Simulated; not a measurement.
# One shape, several levels: SiS (SMILES [Si-]#[S+])

Aim: a comparison of 6 runs (UHF/STO-3G, BLYP/STO-3G, HSE06/STO-3G, CCSDT/STO-3G, CCSD(T)/STO-3G, FCI/STO-3G) of SiS. 

The calculation is run with an electronic-structure code.

48 further runs of the same task are left out: 13 that didn't finish, 35 set aside as unsound or not needed.

### 1 The structure to begin with

SiS: 2 atoms, total charge 0, spin state singlet. SMILES: `[Si-]#[S+]`. The S2–Si1 distance was set to 2.894 Å, away from the relaxed value.

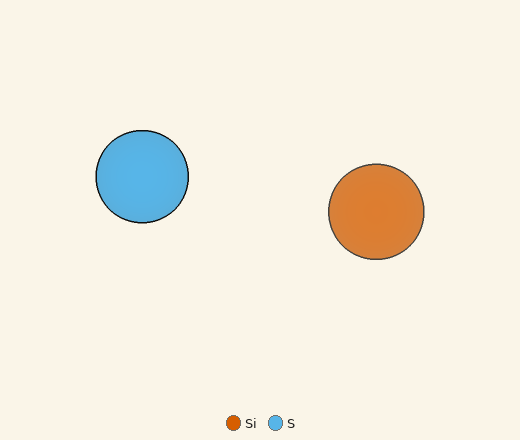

The structure, seen from a chosen angle (silicon orange, sulfur blue).

### 2 A single-point energy at UHF/STO-3G (run 1)

run.yaml reads:

```yaml
basis:
  gaussian: {orbitals: STO-3G}
crystal:
  periodic: [false, false, false]
  atoms:
    - {symbol: Si, position_ang: [0.000000, 0.000000, -0.964679]}
    - {symbol: S, position_ang: [0.000000, 0.000000, 1.929321]}
magnetization: {spin_polarized: true, initial_magnetization: 0}
hamiltonian: {xc: hf}
accuracy: high
```

Started as:

```console
$ dft run run.yaml --threads 1 --pin off --max-ram 2610MiB --events-out events.jsonl --progress --plain --runs-dir runs
```

Log:

```text
Warning: RAYON_NUM_THREADS=1 ignored (pool sized by the plan → 1); use --threads N
Functional definition: HF
  name "HF"
  exchange = exact_x
  correlation = 0
280 factors; integrals over basis functions are off by at most 7.6e-9 eV
mean field evaluation 1: about -18446.1179 eV, gradient 2.1e1 eV
mean field evaluation 2: about -18446.1341 eV, gradient 2.1e1 eV
mean field evaluation 4: about -18453.3283 eV, gradient 2.1e1 eV
mean field evaluation 8: about -18453.3284 eV, gradient 2.1e1 eV
mean field evaluation 16: about -18462.6391 eV, gradient 2.8e-5 eV
mean field evaluation 32: about -18464.4768 eV, gradient 2.2e0 eV
mean field evaluation 64: about -18465.9260 eV, gradient 5.0e-2 eV
mean field evaluation 96: about -18466.0745 eV, gradient 1.1e-4 eV
mean field evaluation 128: about -18465.0621 eV, gradient 2.3e0 eV
mean field evaluation 160: about -18465.5608 eV, gradient 1.5e-1 eV
mean field evaluation 192: about -18465.4942 eV, gradient 1.8e0 eV
mean field evaluation 224: about -18465.9960 eV, gradient 8.7e-5 eV
mean field evaluation 256: about -18465.9879 eV, gradient 2.7e-1 eV
mean field evaluation 288: about -18466.0965 eV, gradient 7.7e-3 eV
mean field evaluation 320: about -18462.6391 eV, gradient 2.5e-4 eV
mean field evaluation 352: about -18465.9454 eV, gradient 2.1e-8 eV
mean field -18466.07452031 eV, -678.6157218667 hartree, gradient 3.7e-9 eV, S^2 1.707022; 18 other end points of the search recorded, 0 dependent functions left out
reference -18466.07452031 eV, -678.6157218667 hartree; 15, 15 occupied and 3, 3 virtual orbitals, 280 factors
Total energy: -18466.07452031 eV, -678.6157218667 hartree
```

It took 1.4 s on 1 thread of Arm Neoverse N1, shared host.

### 3 The energy at BLYP/STO-3G (run 2)

molecule.yaml reads:

```yaml
crystal:
  periodic: [false, false, false]
  atoms:
    - symbol: Si
      position_ang: [0.000000, 0.000000, -0.964679]
    - symbol: S
      position_ang: [0.000000, 0.000000, 1.929321]
basis:
  gaussian:
    orbitals: STO-3G
total_charge: 0
hamiltonian:
  xc: {name: BLYP}
accuracy: high
```

Started as:

```console
$ dft run molecule.yaml --threads 1 --pin off --max-ram 2610MiB --events-out events.jsonl --progress --plain --runs-dir runs
```

Log:

```text
Warning: RAYON_NUM_THREADS=1 ignored (pool sized by the plan → 1); use --threads N
Functional definition: BLYP
  name "BLYP"
  parameter beta = 0.0042
  parameter a = 0.04918
  parameter b = 0.132
  parameter c = 0.2533
  parameter d = 0.349
  exchange = b88_x(beta = beta)
  correlation = lyp_c(a = a, b = b, c = c, d = d)
280 factors; integrals over basis functions are off by at most 7.6e-9 eV
mean field evaluation 1: about -18476.2457 eV, gradient 3.8e1 eV
mean field evaluation 2: about -18352.4191 eV, gradient 4.7e1 eV
mean field evaluation 4: about -18469.7713 eV, gradient 3.1e1 eV
mean field evaluation 8: about -18493.5551 eV, gradient 1.8e-2 eV
mean field evaluation 16: about -18483.1201 eV, gradient 2.7e1 eV
mean field evaluation 32: about -18492.1207 eV, gradient 5.3e0 eV
mean field evaluation 64: about -18493.0510 eV, gradient 2.3e0 eV
mean field evaluation 96: about -18493.3635 eV, gradient 1.5e0 eV
mean field -18493.52826085 eV, -679.6246282224 hartree, gradient 1.8e-8 eV, S^2 0.000000; 5 other end points of the search recorded, 0 dependent functions left out
reference -18493.52829442 eV, -679.6246294562 hartree; 15, 15 occupied and 3, 3 virtual orbitals, 280 factors
Total energy: -18493.52829442 eV, -679.6246294562 hartree
```

Wall time 3.3 s (1 thread of Arm Neoverse N1, shared host).

Run 3 isn't shown in full; the table further down has it.

### 4 The energy at CCSDT/STO-3G (run 4)

input.yaml reads:

```yaml
crystal:
  periodic: [false, false, false]
  atoms:
    - {symbol: Si, position_ang: [0.000000, 0.000000, -0.964679]}
    - {symbol: S, position_ang: [0.000000, 0.000000, 1.929321]}
basis:
  gaussian:
    orbitals: STO-3G
correlation:
  method: ccsdt
  frozen_orbitals: {S: 5, Si: 5}
accuracy: high
scf:
  omitted_lower_state_checks: [cluster_reference, increment]
```

Started as:

```console
$ dft run input.yaml --threads 1 --pin off --max-ram 2610MiB --events-out events.jsonl --progress --plain --runs-dir runs
```

Log:

```text
Warning: RAYON_NUM_THREADS=1 ignored (pool sized by the plan → 1); use --threads N
[... 16 lines left out ...]
10 core orbitals not correlated: weight in the atoms' cores, before any rotation towards them, 1.000 or more for the frozen orbitals, at most 0.000 for the correlated occupied ones
[... 214 lines left out ...]
Total energy: -18463.82330706 eV, -678.5329913054 hartree
Checks for a lower state left out: cluster_reference, increment
```

It took 1.1 s on 1 thread of Arm Neoverse N1, shared host.

Run 5 isn't shown in full; the table further down has it.

### 5 The energy at FCI/STO-3G (run 6)

run.yaml reads:

```yaml
crystal:
  periodic: [false, false, false]
  atoms:
    - {symbol: Si, position_ang: [0.000000, 0.000000, -0.964679]}
    - {symbol: S, position_ang: [0.000000, 0.000000, 1.929321]}
basis:
  gaussian: {orbitals: STO-3G}
correlation: {method: fci, frozen_orbitals: {S: 5, Si: 5}}
accuracy: high
```

Started as:

```console
$ dft run run.yaml --threads 1 --pin off --max-ram 2610MiB --events-out events.jsonl --progress --plain --runs-dir runs
```

Log:

```text
Warning: RAYON_NUM_THREADS=1 ignored (pool sized by the plan → 1); use --threads N
Functional definition: HF
  name "HF"
  exchange = exact_x
  correlation = 0
280 factors; integrals over basis functions are off by at most 7.6e-9 eV
mean field evaluation 1: about -18446.1179 eV, gradient 2.9e1 eV
mean field evaluation 2: about -18446.1341 eV, gradient 2.9e1 eV
mean field evaluation 4: about -18453.3283 eV, gradient 3.0e1 eV
mean field evaluation 8: about -18453.3284 eV, gradient 3.0e1 eV
mean field evaluation 16: about -18462.6391 eV, gradient 2.1e-4 eV
mean field evaluation 32: about -18461.5292 eV, gradient 2.9e-8 eV
mean field evaluation 64: about -18462.5852 eV, gradient 1.2e0 eV
mean field evaluation 96: about -18461.2706 eV, gradient 5.4e0 eV
mean field evaluation 128: about -18462.6220 eV, gradient 3.6e-2 eV
mean field -18462.63909424 eV, -678.4894722869 hartree, gradient 6.5e-9 eV, S^2 0.000000; 11 other end points of the search recorded, 0 dependent functions left out; unrestricted orbitals would lower it
determinant -18462.63909424 eV, -678.4894722869 hartree, with singles and doubles -18463.64532676 eV, -678.5264506501 hartree
determinant -18461.52923850 eV, -678.4486858409 hartree, with singles and doubles -18461.95436424 eV, -678.4643089237 hartree
determinant -18460.86818946 eV, -678.4243927368 hartree, with singles and doubles -18462.34916542 eV, -678.4788175996 hartree
unrestricted determinant -18464.88054190 eV, -678.5718439692 hartree, S^2 1.4825
10 core orbitals not correlated: weight in the atoms' cores, before any rotation towards them, 1.000 or more for the frozen orbitals, at most 0.000 for the correlated occupied ones
reference -18462.63909424 eV, -678.4894722869 hartree; 5, 5 occupied and 3, 3 virtual orbitals, 280 factors
state -18467.34936164 eV, -678.6625714215 hartree
Total energy: -18467.34936164 eV, -678.6625714215 hartree
```

It took 0.88 s on 1 thread of Arm Neoverse N1, shared host.

### 6 Overview of the runs

```tsv
run	level	frozen core orbitals	energy (Eh)	wall time
1	UHF/STO-3G	–	-678.615722	1.4 s
2	BLYP/STO-3G	–	-679.624629	3.3 s
3	HSE06/STO-3G	–	-679.384638	2.4 s
4	CCSDT/STO-3G	10	-678.532991	1.1 s
5	CCSD(T)/STO-3G	10	-678.532631	0.61 s
6	FCI/STO-3G	10	-678.662571	0.88 s
```

### 7 Summary of results

| quantity | value |
| --- | --- |
| run 6: total energy | -678.66257 Eh |
| run 6: correlation energy (10 core orbitals frozen) | -173.1 mEh |

In words: Against full CI in this basis: UHF +46.8 mEh; CCSDT +129.6 mEh; CCSD(T) +129.9 mEh. Totals of different functionals can't be ranked against each other. In run 5 the T1 diagnostic is large, so a single reference may not serve. In runs 4, 5 the log says that unrestricted orbitals would lower the reference, so the values rest on an unstable closed-shell determinant (other closed-shell runs at this shape may share the fault). In runs 1, 2, 3, 4, 5, 6 the basis is minimal, so the values are rough. Spin contamination of the reference: run 1 ⟨S²⟩ = 1.71. Where it is this large, the reference is a mixture of spin states, and values that rest on it are in doubt. All runs together took 9.7 s, the longest 3.3 s.
